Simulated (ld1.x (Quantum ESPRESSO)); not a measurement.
# A TM potential for samarium, from input to tests

Task: generate the file, and judge it by its errors in other configurations, its logarithmic derivatives, its ghosts and its cutoff.

The numbers are computed with ld1.x (Quantum ESPRESSO) 7.5 (PBEsol, scalar-relativistic, spin-unpolarised reference atom).

## (1) Settings

The settings as typed:

| Property | Result |
| --- | --- |
| element | samarium (Sm, Z = 62) |
| type | norm-conserving Troullier–Martins (Kleinman–Bylander form) |
| frozen core | [Xe] |
| valence charge | 8 |
| reference configuration | 4f6 5d0 6s2 6p0 |
| partial waves | 6s (bound): rc 3.10 bohr; 6p (bound, empty): rc 3.50 bohr; 4f (bound): rc 1.55 bohr; 5d (bound, empty): rc 3.05 bohr |
| local potential | the d channel |
| core correction | not asked for |

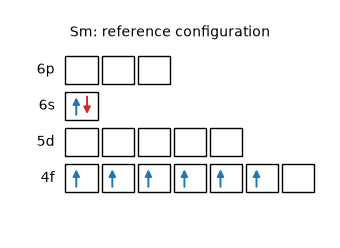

The outer shells as boxes. The arrows follow Hund's rule for the drawing; the calculation itself is spin-unpolarised.

An earlier all-electron run gives the scale for the radii.

All-electron outer shells of the reference configuration (PBEsol, scalar-relativistic, ld1.x):

```
shell  level (eV)  outermost node (bohr)  outermost maximum (bohr)
   5s      -43.30                   0.69                      1.27
   5p      -23.25                   0.74                      1.43
   6s       -3.60                   1.70                      3.66
   4f       -2.51                      –                      0.61
   5d       -1.70                   0.84                      2.17
   6p       -1.19                   2.06                      4.94
```

## (2) Generating the potential

Input file Sm.in:

```
 &input
   title='Sm', zed=62., rel=1, dft='PBESOL', iswitch=3,
   config='[Xe] 4f6 5d0 6s2 6p0',
   nld=4, rlderiv=3.80, eminld=-2.0, emaxld=5.0, deld=0.02
 /
 &inputp
   pseudotype=2, tm=.true., lloc=2,
   nlcc=.false.,
   file_pseudopw='Sm.UPF', file_wfcaegen='ae.wfc', file_wfcncgen='nc.wfc', file_beta='beta', file_chi='chi'
 /
4
6S  1  0   2.00   0.00  3.10  3.10  0.0
6P  2  1   0.00   0.00  3.50  3.50  0.0
4F  4  3   6.00   0.00  1.55  1.55  0.0
5D  3  2   0.00   0.00  3.05  3.05  0.0
 &test
   configts(1)='4f6 5d0 6s2 6p0'
 /
```

Run with:

```bash
$ ld1.x < Sm.in > Sm.out
```

The output, Sm.out (without the banner and most projector matrices):

```text
     Program LD1 v.7.5
     --------------------------- All-electron run ----------------------------

     Sm
     scalar relativistic calculation

     atomic number is 62.00
     dft =PBESOL   lsd =0 sic =0 latt =0  beta=0.20 tr2=1.0E-14
     Exchange-correlation= PBESOL
                           (   1   4  10   8   0   0   0)
     mesh =1259 r(mesh) =  99.27220 a.u. xmin = -7.00 dx = 0.01250
     1 Ry =  13.60569312 eV, c = 137.03599908

     n l     nl                  e(Ry)          e(Ha)          e(eV)
     1 0     1S 1( 2.00)     -3429.4609     -1714.7305    -46660.1929
     2 0     2S 1( 2.00)      -560.4290      -280.2145     -7625.0243
     2 1     2P 1( 6.00)      -499.9710      -249.9855     -6802.4517
     3 0     3S 1( 2.00)      -122.7710       -61.3855     -1670.3848
     3 1     3P 1( 6.00)      -103.8747       -51.9373     -1413.2867
     4 0     4S 1( 2.00)       -24.3776       -12.1888      -331.6737
     4 1     4P 1( 6.00)       -18.1675        -9.0837      -247.1809
     3 2     3D 1(10.00)       -78.2849       -39.1424     -1065.1201
     5 0     5S 1( 2.00)        -3.1824        -1.5912       -43.2991
     5 1     5P 1( 6.00)        -1.7085        -0.8543       -23.2454
     4 2     4D 1(10.00)        -9.4584        -4.7292      -128.6883
     4 3     4F 1( 6.00)        -0.1844        -0.0922        -2.5083
     5 2     5D 1( 0.00)        -0.1249        -0.0624        -1.6991
     6 0     6S 1( 2.00)        -0.2646        -0.1323        -3.6004
     6 1     6P 1( 0.00)        -0.0876        -0.0438        -1.1916

     final scf error:  2.8E-15 reached in  29 iterations

     Etot =  -20847.073605 Ry,  -10423.536802 Ha, -283638.885979 eV

     Ekin =   22284.230085 Ry,   11142.115042 Ha,  303192.396016 eV
     Encl =  -50759.764611 Ry,  -25379.882306 Ha, -690621.780299 eV
     Eh   =    8091.569994 Ry,    4045.784997 Ha,  110091.418222 eV
     Exc  =    -463.109072 Ry,    -231.554536 Ha,   -6300.919916 eV

     normalization and overlap integrals

     s(1S/1S) =  1.000000  <r> =   0.0227  <r2> =    0.0007  r(max) =   0.0144
     s(2S/2S) =  1.000000  <r> =   0.0970  <r2> =    0.0111  r(max) =   0.0819
     s(2P/2P) =  1.000000  <r> =   0.0855  <r2> =    0.0089  r(max) =   0.0662
     s(3S/3S) =  1.000000  <r> =   0.2550  <r2> =    0.0743  r(max) =   0.2341
     s(3P/3P) =  1.000000  <r> =   0.2534  <r2> =    0.0744  r(max) =   0.2283
     s(4S/4S) =  1.000000  <r> =   0.5793  <r2> =    0.3787  r(max) =   0.5408
     s(4P/4P) =  1.000000  <r> =   0.6134  <r2> =    0.4280  r(max) =   0.5615
     s(3D/3D) =  1.000000  <r> =   0.2310  <r2> =    0.0628  r(max) =   0.1869
     s(5S/5S) =  1.000000  <r> =   1.4093  <r2> =    2.2363  r(max) =   1.2654
     s(5P/5P) =  1.000000  <r> =   1.6611  <r2> =    3.1422  r(max) =   1.4339
     s(4D/4D) =  1.000000  <r> =   0.6709  <r2> =    0.5225  r(max) =   0.5903
     s(4F/4F) =  1.000000  <r> =   1.0190  <r2> =    1.4706  r(max) =   0.6129
     s(5D/5D) =  1.000000  <r> =   3.3263  <r2> =   13.9297  r(max) =   2.1660
     s(6S/6S) =  1.000000  <r> =   4.2999  <r2> =   20.9977  r(max) =   3.6615
     s(6P/6P) =  1.000000  <r> =   5.9959  <r2> =   41.4113  r(max) =   4.9425

     ------------------------ End of All-electron run ------------------------

     --------------------- Generating NC pseudopotential ---------------------

      Generating local pot.: lloc=2, matching radius rcloc =   3.0500

      Wfc   6S  rcut= 3.074  Using Troullier-Martins method

      Wfc   6P  rcut= 3.483  Using Troullier-Martins method

      Wfc   4F  rcut= 1.565  Using Troullier-Martins method

     ------------------- End of pseudopotential generation -------------------

     [... the all-electron block is printed once more ...]


     Computing logarithmic derivative in   3.77777
     Message from routine run_pseudo:
     Warning: convergence not achieved
     Computing logarithmic derivative in   3.77777
     Computing the partial wave expansion
     R is outside the sphere for l=    0 j= 0.00
     R is outside the sphere for l=    1 j= 0.00
       no projector for channel:   2
     R is outside the sphere for l=    3 j= 0.00

     ---------------------- Testing the pseudopotential ----------------------

     Sm
     scalar relativistic calculation

     atomic number is 62.00   valence charge is  8.00
     dft =PBESOL   lsd =0 sic =0 latt =0  beta=0.20 tr2=1.0E-14
     mesh =1259 r(mesh) =  99.27220 xmin = -7.00 dx = 0.01250

     n l     nl             e AE (Ry)        e PS (Ry)    De AE-PS (Ry)
     4 3     4F   1( 6.00)       -0.18435       -0.18435       -0.00000
     3 2     5D   1( 0.00)       -0.12488       -0.12488       -0.00000
     1 0     6S   1( 2.00)       -0.26463       -0.26463        0.00000
     2 1     6P   1( 0.00)       -0.08758       -0.08758       -0.00000

     eps = 1.1E-10  iter =201

     Etot =  -20847.073605 Ry,  -10423.536802 Ha, -283638.885979 eV
     Etotps =   -37.791538 Ry,     -18.895769 Ha,    -514.180066 eV

     Ekin =     130.394771 Ry,      65.197386 Ha,    1774.111240 eV
     Encl =     -98.404573 Ry,     -49.202287 Ha,   -1338.862424 eV
     Ehrt =      38.605808 Ry,      19.302904 Ha,     525.258775 eV
     Ecxc =      -8.194723 Ry,      -4.097362 Ha,    -111.494890 eV
     Epseu=    -100.192820 Ry,     -50.096410 Ha,   -1363.192767 eV

     ---------------------- End of pseudopotential test ----------------------
```

Run time: 7.5 s. Hardware: 1 thread of Neoverse-V1, shared host. (Generation and the later configuration tests together.)

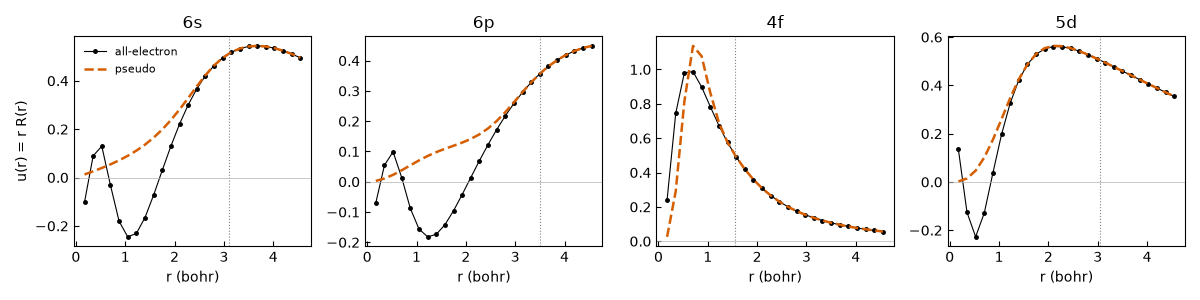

All-electron and pseudo partial waves (6s, 6p, 4f, 5d), with the matching radii dotted. The curves join 26 sampled radii, too few to resolve the innermost nodes.

(Part 1 of 2 ends here.)
